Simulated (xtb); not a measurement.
Geometry relaxation of SnBr3 (charge −1) (part 1 of 2)

System: SnBr3, charge −1, SMILES [Br][Sn-]([Br])[Br].
Method: GFN2-xTB (xtb 6.7.1).

The geometry comes from this level: GFN2-xTB.

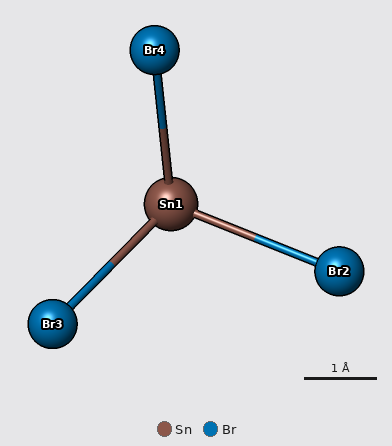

The starting structure (ball-and-stick view, seen on its broad side; atoms are numbered from 1 in the order of the input). Sticks mark near contacts. Bond lengths as drawn: Br–Sn 2.65 Å.

### The input (input.xyz)
```
4
[SnBr3]-
Sn    -0.00390     0.00543     0.89559
Br     2.36597    -0.03229    -0.28853
Br    -1.15463     2.06123    -0.31552
Br    -1.20744    -2.03437    -0.29154
```

### File .CHRG
```
-1
```

### File .UHF
```
0
```

Run as:
```bash
xtb input.xyz --opt vtight --gfn 2 > xtb.out 2> xtb.err
```

### What the program printed
```
* xtb version 6.7.1
   ID    Z sym.   atoms
    1   50 Sn     1
    2   35 Br     2-4

           -------------------------------------------------
          |                Calculation Setup                |
           -------------------------------------------------

          program call               : xtb input.xyz --opt vtight --gfn 2
          coordinate file            : input.xyz
          omp threads                :                     1

           -------------------------------------------------
          |                 G F N 2 - x T B                 |
           -------------------------------------------------

      * Hamiltonian:
        H0-scaling (s, p, d)           1.850000    2.230000    2.230000
        zeta-weighting                 0.500000
      * Dispersion:
        s8                             2.700000
        a1                             0.520000
        a2                             5.000000
        s9                             5.000000
      * Repulsion:
        kExp                           1.500000    1.000000
        rExp                           1.000000
      * Coulomb:
        alpha                          2.000000
        third order                    shell-resolved
        anisotropic                    true
        a3                             3.000000
        a5                             4.000000
        cn-shift                       1.200000
        cn-exp                         4.000000
        max-rad                        5.000000

          ...................................................
          :                      SETUP                      :
          :.................................................:
          :  # basis functions                  40          :
          :  # atomic orbitals                  36          :
          :  # shells                           12          :
          :  # electrons                        26          :
          :  max. iterations                   250          :
          :  Hamiltonian                  GFN2-xTB          :
          :  restarted?                      false          :
          :  GBSA solvation                  false          :
          :  PC potential                    false          :
          :  electronic temp.          300.0000000     K    :
          :  accuracy                    1.0000000          :
          :  -> integral cutoff          0.2500000E+02      :
          :  -> integral neglect         0.1000000E-07      :
          :  -> SCF convergence          0.1000000E-05 Eh   :
          :  -> wf. convergence          0.1000000E-03 e    :
          :  Broyden damping             0.4000000          :
          :  net charge                         -1          :
          :  unpaired electrons                  0          :
          ...................................................

 iter      E             dE          RMSdq      gap      omega  full diag
   1    -13.7444571 -0.137445E+02  0.182E+01    3.60       0.0  T
   2    -13.3671636  0.377293E+00  0.295E+01    8.66       1.0  T
   3    -14.5184466 -0.115128E+01  0.109E+01    7.14       1.0  T
   4    -14.8303347 -0.311888E+00  0.399E+00    6.00       1.0  T
   5    -14.7224158  0.107919E+00  0.702E+00    6.63       1.0  T
   6    -14.8642890 -0.141873E+00  0.129E+00    5.52       1.0  T
   7    -14.8574299  0.685914E-02  0.170E+00    5.48       1.0  T
   8    -14.8692676 -0.118377E-01  0.474E-01    5.68       1.0  T
   9    -14.8698233 -0.555746E-03  0.102E-01    5.72       1.0  T
  10    -14.8698300 -0.665823E-05  0.588E-02    5.73       1.0  T
  11    -14.8698314 -0.139611E-05  0.328E-02    5.73       1.5  T
  12    -14.8698315 -0.122085E-06  0.106E-02    5.72       4.7  T
  13    -14.8698319 -0.383816E-06  0.204E-03    5.72      24.6  T
  14    -14.8698319 -0.126141E-07  0.814E-04    5.72      61.5  T
  15    -14.8698319 -0.122888E-09  0.757E-04    5.72      66.0  T

   *** convergence criteria satisfied after 15 iterations ***

         #    Occupation            Energy/Eh            Energy/eV
      -------------------------------------------------------------
         1        2.0000           -0.6946015             -18.9011
       ...           ...                  ...                  ...
         7        2.0000           -0.2680167              -7.2931
         8        2.0000           -0.2609087              -7.0997
         9        2.0000           -0.2609015              -7.0995
        10        2.0000           -0.2527241              -6.8770
        11        2.0000           -0.2527104              -6.8766
        12        2.0000           -0.2517640              -6.8508
        13        2.0000           -0.2481608              -6.7528 (HOMO)
        14                         -0.0378023              -1.0287 (LUMO)
        15                         -0.0377584              -1.0275
        16                         -0.0220829              -0.6009
        17                          0.0985728               2.6823
        18                          0.1101877               2.9984
       ...                                ...                  ...
        36                          0.9573141              26.0498
      -------------------------------------------------------------
                  HL-Gap            0.2103585 Eh            5.7241 eV
             Fermi-level           -0.1429815 Eh           -3.8907 eV

 SCC (total)                   0 d,  0 h,  0 min,  0.011 sec
 SCC setup                      ...        0 min,  0.000 sec (  0.868%)
 Dispersion                     ...        0 min,  0.000 sec (  0.201%)
 classical contributions        ...        0 min,  0.000 sec (  0.107%)
 integral evaluation            ...        0 min,  0.002 sec ( 15.898%)
 iterations                     ...        0 min,  0.006 sec ( 56.570%)
 molecular gradient             ...        0 min,  0.003 sec ( 25.202%)
 printout                       ...        0 min,  0.000 sec (  1.000%)

         :::::::::::::::::::::::::::::::::::::::::::::::::::::
         ::                     SUMMARY                     ::
         :::::::::::::::::::::::::::::::::::::::::::::::::::::
         :: total energy             -14.867906780116 Eh    ::
         :: gradient norm              0.000062107487 Eh/a0 ::
         :: HOMO-LUMO gap              5.724145636324 eV    ::
         ::.................................................::
         :: SCC energy               -14.869829629118 Eh    ::
         :: -> isotropic ES            0.107744507863 Eh    ::
         :: -> anisotropic ES         -0.004248992174 Eh    ::
         :: -> anisotropic XC         -0.017862969776 Eh    ::
         :: -> dispersion             -0.005354596852 Eh    ::
         :: repulsion energy           0.001922849002 Eh    ::
         :: add. restraining           0.000000000000 Eh    ::
         :: total charge              -1.000000000000 e     ::
         :::::::::::::::::::::::::::::::::::::::::::::::::::::

      -----------------------------------------------------------
     |                   =====================                   |
     |                        A N C O P T                        |
     |                   =====================                   |
     |               Approximate Normal Coordinate               |
     |                Rational Function Optimizer                |
      -----------------------------------------------------------
      -----------------------------------------------------------
     |                   =====================                   |
     |                        A N C O P T                        |
     |                   =====================                   |
     |               Approximate Normal Coordinate               |
     |                Rational Function Optimizer                |
      -----------------------------------------------------------

          ...................................................
          :                      SETUP                      :
          :.................................................:
          :   optimization level         verytight          :
          :   max. optcycles                   200          :
          :   ANC micro-cycles                  20          :
          :   degrees of freedom                 6          :
          :.................................................:
          :   RF solver                   davidson          :
          :   write xtbopt.log                true          :
          :   linear?                        false          :
          :   energy convergence         0.1000000E-06 Eh   :
          :   grad. convergence          0.2000000E-03 Eh/α :
          :   maxmium RF displ.          1.0000000          :
          :   Hlow (freq-cutoff)         0.1000000E-01      :
          :   Hmax (freq-cutoff)         5.0000000          :
          :   S6 in model hess.         20.0000000          :
          ...................................................

generating ANC from exact Hessian ...
Using Lindh-Hessian (1995)
 Shifting diagonal of input Hessian by    8.7523562047081838E-003
 Lowest  eigenvalues of input Hessian
    0.000000    0.000000    0.000000    0.000000    0.000000    0.000000
    0.010000    0.010000    0.010614    0.029550    0.035617    0.035644
 Highest eigenvalues
    0.010000    0.010000    0.010614    0.029550    0.035617    0.035644

........................................................................
.............................. CYCLE    1 ..............................
........................................................................

 iter      E             dE          RMSdq      gap      omega  full diag
   1    -14.8698319 -0.148698E+02  0.172E-04    5.72       0.0  T
   2    -14.8698319  0.323626E-09  0.483E-04    5.72     103.4  T
   3    -14.8698319 -0.405935E-09  0.175E-04    5.72     285.6  T
     SCC iter.                  ...        0 min,  0.002 sec
     gradient                   ...        0 min,  0.003 sec
 * total energy  :   -14.8679068 Eh     change       -0.1360430E-08 Eh
   gradient norm :     0.0000609 Eh/α   predicted     0.0000000E+00 (-100.00%)
   displ. norm   :     0.0029662 α      lambda       -0.1170161E-06
   maximum displ.:     0.0018002 α      in ANC's #6, #5, #3, ...

   *** GEOMETRY OPTIMIZATION CONVERGED AFTER 1 ITERATIONS ***

------------------------------------------------------------------------
 total energy gain   :        -0.0000000 Eh       -0.0000 kcal/mol
 total RMSD          :         0.0000001 a0        0.0000 Å
 total power (kW/mol):        -0.0000036 (step)   -0.0006 (real)
------------------------------------------------------------------------

 ANCopt (total)                0 d,  0 h,  0 min,  0.006 sec
 optimizer setup                ...        0 min,  0.000 sec (  1.609%)
 model hessian                  ...        0 min,  0.000 sec (  1.127%)
 ANC generation                 ...        0 min,  0.000 sec (  1.072%)
 coordinate transformation      ...        0 min,  0.000 sec (  0.262%)
 single point calculation       ...        0 min,  0.006 sec ( 89.477%)
 optimization log               ...        0 min,  0.000 sec (  1.292%)
 hessian update                 ...        0 min,  0.000 sec (  0.013%)
 rational function              ...        0 min,  0.000 sec (  3.689%)
```

The xtb run behind this (4 atoms in its input) took 0.07 s of wall time on one thread of Intel Xeon at 2.5 GHz (Skylake/Cascade Lake). The host was shared, so the time is rough.
